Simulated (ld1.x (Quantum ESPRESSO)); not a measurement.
## Run report: Pt, pseudopotential generation

- system: platinum (Pt, Z = 78), core [Kr] 4d10 4f14 5s2, reference valence 5p6 5d9 6s1 6p0, valence charge 16.
- method: RRKJ potential, PBE, fully relativistic, made with ld1.x (Quantum ESPRESSO) 7.5

Input file:
```
 &input
   title='Pt', zed=78., rel=2, dft='PBE', iswitch=3,
   config='[Xe] 4f14 5d9 6s1 6p0', rel_dist='average',
   nld=5, rlderiv=2.05, eminld=-6.0, emaxld=5.0, deld=0.02
 /
 &inputp
   pseudotype=2, tm=.false., lloc=0,
   nlcc=.false.,
   file_pseudopw='Pt.UPF', file_wfcaegen='ae.wfc', file_wfcncgen='nc.wfc', file_beta='beta', file_chi='chi'
 /
3
5P  2  1   6.00   0.00  1.55  1.55  0.0
5D  3  2   9.00   0.00  1.90  1.90  0.0
6S  1  0   1.00   0.00  1.80  1.80  0.0
 &test
   configts(1)='5p6 5d9 6s1 6p0'
 /
```

Hardware: 1 CPU thread, shared host.

Run as:
```bash
ld1.x < Pt.in > Pt.out
```

Output:
```
     Program LD1 v.7.5
 state nlj           5           2   1.5000000000000000       not converged
 state nlj           5           2   2.5000000000000000       not converged
 state nlj           5           1  0.50000000000000000       not converged
 state nlj           5           1   1.5000000000000000       not converged
 state nlj           4           3   2.5000000000000000       not converged
 state nlj           4           3   3.5000000000000000       not converged
 state nlj           5           2   1.5000000000000000       not converged
 state nlj           5           2   2.5000000000000000       not converged
 state nlj           6           0  0.50000000000000000       not converged
 state nlj           6           1  0.50000000000000000       not converged
 state nlj           6           1   1.5000000000000000       not converged
 classical turning point too close to mesh           6           1           1
 classical turning point too close to mesh           6           1          -2
     --------------------------- All-electron run ----------------------------

     Pt
     dirac relativistic calculation

     atomic number is 78.00
     dft =PBE   lsd =0 sic =0 latt =0  beta=0.20 tr2=1.0E-14
     Exchange-correlation= PBE
                           (   1   4   3   4   0   0   0)
     mesh =1277 r(mesh) =  98.81913 a.u. xmin = -7.00 dx = 0.01250
     1 Ry =  13.60569312 eV, c = 137.03599908

     n l j   nl                  e(Ry)          e(Ha)          e(eV)
     Spin orbit split results
     1 0 0.5 1S 1( 2.00)     -5756.0208     -2878.0104    -78314.6532
     2 0 0.5 2S 1( 2.00)     -1010.3686      -505.1843    -13746.7649
     2 1 0.5 2P 1( 2.00)      -968.2268      -484.1134    -13173.3968
     2 1 1.5 2P 1( 4.00)      -841.1304      -420.5652    -11444.1621
     3 0 0.5 3S 1( 2.00)      -237.3036      -118.6518     -3228.6805
     3 1 0.5 3P 1( 2.00)      -218.4220      -109.2110     -2971.7826
     3 1 1.5 3P 1( 4.00)      -190.4826       -95.2413     -2591.6482
     4 0 0.5 4S 1( 2.00)       -50.9914       -25.4957      -693.7730
     4 1 0.5 4P 1( 2.00)       -42.9855       -21.4927      -584.8470
     4 1 1.5 4P 1( 4.00)       -36.3320       -18.1660      -494.3217
     3 2 1.5 3D 1( 4.00)      -159.1087       -79.5543     -2164.7838
     3 2 2.5 3D 1( 6.00)      -153.0881       -76.5440     -2082.8695
     5 0 0.5 5S 1( 2.00)        -7.4658        -3.7329      -101.5780
     5 1 0.5 5P 1( 2.00)        -4.9166        -2.4583       -66.8935
     5 1 1.5 5P 1( 4.00)        -3.8199        -1.9099       -51.9720
     4 2 1.5 4D 1( 4.00)       -23.2379       -11.6189      -316.1673
     4 2 2.5 4D 1( 6.00)       -22.0008       -11.0004      -299.3364
     4 3 2.5 4F 1( 6.00)        -5.2780        -2.6390       -71.8111
     4 3 3.5 4F 1( 8.00)        -5.0242        -2.5121       -68.3576
     5 2 1.5 5D 1( 3.60)        -0.5127        -0.2564        -6.9760
     5 2 2.5 5D 1( 5.40)        -0.4151        -0.2076        -5.6481
     6 0 0.5 6S 1( 1.00)        -0.4171        -0.2086        -5.6752
     6 1 0.5 6P 1( 0.00)        -0.0892        -0.0446        -1.2137
     6 1 1.5 6P 1( 0.00)        -0.0540        -0.0270        -0.7341
     Averaged results
     1 0     1S 1( 2.00)     -5756.0208     -2878.0104    -78314.6532
     2 0     2S 1( 2.00)     -1010.3686      -505.1843    -13746.7649
     2 1     2P 1( 6.00)      -883.4959      -441.7479    -12020.5737
     3 0     3S 1( 2.00)      -237.3036      -118.6518     -3228.6805
     3 1     3P 1( 6.00)      -199.7958       -99.8979     -2718.3597
     4 0     4S 1( 2.00)       -50.9914       -25.4957      -693.7730
     4 1     4P 1( 6.00)       -38.5498       -19.2749      -524.4968
     3 2     3D 1(10.00)      -155.4963       -77.7482     -2115.6352
     5 0     5S 1( 2.00)        -7.4658        -3.7329      -101.5780
     5 1     5P 1( 6.00)        -4.1854        -2.0927       -56.9458
     4 2     4D 1(10.00)       -22.4956       -11.2478      -306.0687
     4 3     4F 1(14.00)        -5.1330        -2.5665       -69.8377
     5 2     5D 1( 9.00)        -0.4542        -0.2271        -6.1793
     6 0     6S 1( 1.00)        -0.4171        -0.2086        -5.6752
     6 1     6P 1( 0.00)        -0.0657        -0.0329        -0.8940

     final scf error:  5.3E-15 reached in  37 iterations

     Etot =  -36893.529861 Ry,  -18446.764931 Ha, -501962.045516 eV

     Ekin =   42227.786344 Ry,   21113.893172 Ha,  574538.302255 eV
     Encl =  -92784.127497 Ry,  -46392.063749 Ha,-1262392.365415 eV
     Eh   =   14377.243897 Ry,    7188.621948 Ha,  195612.368416 eV
     Exc  =    -714.432604 Ry,    -357.216302 Ha,   -9720.350772 eV

     normalization and overlap integrals

     s(1S/1S) =  1.000000  <r> =   0.0171  <r2> =    0.0004  r(max) =   0.0106
     s(2S/2S) =  1.000000  <r> =   0.0717  <r2> =    0.0061  r(max) =   0.0612
     s(2P/2P) =  1.000000  <r> =   0.0591  <r2> =    0.0044  r(max) =   0.0459
     s(2P/2P) =  1.000000  <r> =   0.0675  <r2> =    0.0055  r(max) =   0.0526
     s(3S/3S) =  1.000000  <r> =   0.1865  <r2> =    0.0399  r(max) =   0.1726
     s(3P/3P) =  1.000000  <r> =   0.1768  <r2> =    0.0365  r(max) =   0.1622
     s(3P/3P) =  1.000000  <r> =   0.1923  <r2> =    0.0429  r(max) =   0.1770
     s(4S/4S) =  1.000000  <r> =   0.4149  <r2> =    0.1945  r(max) =   0.3890
     s(4P/4P) =  1.000000  <r> =   0.4179  <r2> =    0.1989  r(max) =   0.3890
     s(4P/4P) =  1.000000  <r> =   0.4518  <r2> =    0.2321  r(max) =   0.4193
     s(3D/3D) =  1.000000  <r> =   0.1676  <r2> =    0.0330  r(max) =   0.1378
     s(3D/3D) =  1.000000  <r> =   0.1723  <r2> =    0.0347  r(max) =   0.1413
     s(5S/5S) =  1.000000  <r> =   0.9534  <r2> =    1.0207  r(max) =   0.8657
     s(5P/5P) =  1.000000  <r> =   1.0351  <r2> =    1.2128  r(max) =   0.9215
     s(5P/5P) =  1.000000  <r> =   1.1358  <r2> =    1.4624  r(max) =   1.0058
     s(4D/4D) =  1.000000  <r> =   0.4617  <r2> =    0.2467  r(max) =   0.4141
     s(4D/4D) =  1.000000  <r> =   0.4729  <r2> =    0.2587  r(max) =   0.4246
     s(4F/4F) =  1.000000  <r> =   0.5126  <r2> =    0.3202  r(max) =   0.3842
     s(4F/4F) =  1.000000  <r> =   0.5199  <r2> =    0.3296  r(max) =   0.3890
     s(5D/5D) =  1.000000  <r> =   1.6481  <r2> =    3.2930  r(max) =   1.2439
     s(5D/5D) =  1.000000  <r> =   1.7383  <r2> =    3.6966  r(max) =   1.2754
     s(6S/6S) =  1.000000  <r> =   2.9327  <r2> =    9.9327  r(max) =   2.3828
     s(6P/6P) =  1.000000  <r> =   4.4746  <r2> =   24.1559  r(max) =   3.2569
     s(6P/6P) =  1.000000  <r> =   5.2908  <r2> =   33.9793  r(max) =   3.8798

     ------------------------ End of All-electron run ------------------------

     --------------------- Generating NC pseudopotential ---------------------

      Generating local pot.: lloc=0, matching radius rcloc =   1.8000

     Fully relativistic calculation: |psi|^2

     Wfc 5P LC norm =  0.99953299 SC norm =  0.00046689 missing  0.00000011

     Wfc 5P LC norm =  0.99960636 SC norm =  0.00039295 missing  0.00000069

     Wfc 5D LC norm =  0.99980254 SC norm =  0.00019743 missing  0.00000004

     Wfc 5D LC norm =  0.99982018 SC norm =  0.00017317 missing  0.00000665

      Wfc   5P  rcut= 1.558  Estimated cut-off energy=       75.92 Ry
      This function has    0 nodes for 0 < r <    1.558

      Wfc   5P  rcut= 1.558  Estimated cut-off energy=       75.16 Ry
      This function has    0 nodes for 0 < r <    1.558
           1        1278        1277   98.819126424468294

 %%%%%%%%%%%%%%%%%%%%%%%%%%%%%%%%%%%%%%%%%%%%%%%%%%%%%%%%%%%%%%%%%%%%%%%%%%%%%%
     Error in routine compute_chi (1):
     n is too large
 %%%%%%%%%%%%%%%%%%%%%%%%%%%%%%%%%%%%%%%%%%%%%%%%%%%%%%%%%%%%%%%%%%%%%%%%%%%%%%

     stopping ...
```

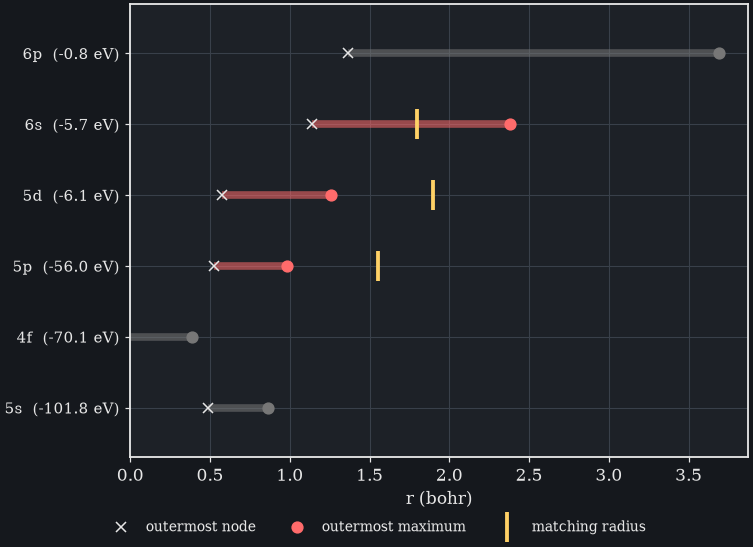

Outer shells of the all-electron reference atom: each bar runs from the outermost node (or the nucleus) to the outermost maximum of u(r); the tick is the radius chosen for the pseudo-wave. Shells without a tick have no pseudo-wave of their own. Levels, nodes and maxima are from ld1.x, scalar-relativistic.

- Radii against the shells: 5p: 1.55 bohr, outside the maximum; 5d: 1.90 bohr, outside the maximum; 6s: 1.80 bohr, between node and maximum.

What the run reported:

| quantity | value |
| --- | --- |
| outcome | ended with an error |

What went wrong:

The generator stopped with the message “compute_chi: n is too large”. In words: the routine that builds χ = (ε − T − V_loc)φ ran off the radial mesh.

The run behind this lasted 0.29 s of wall time on one thread (processor not recorded).
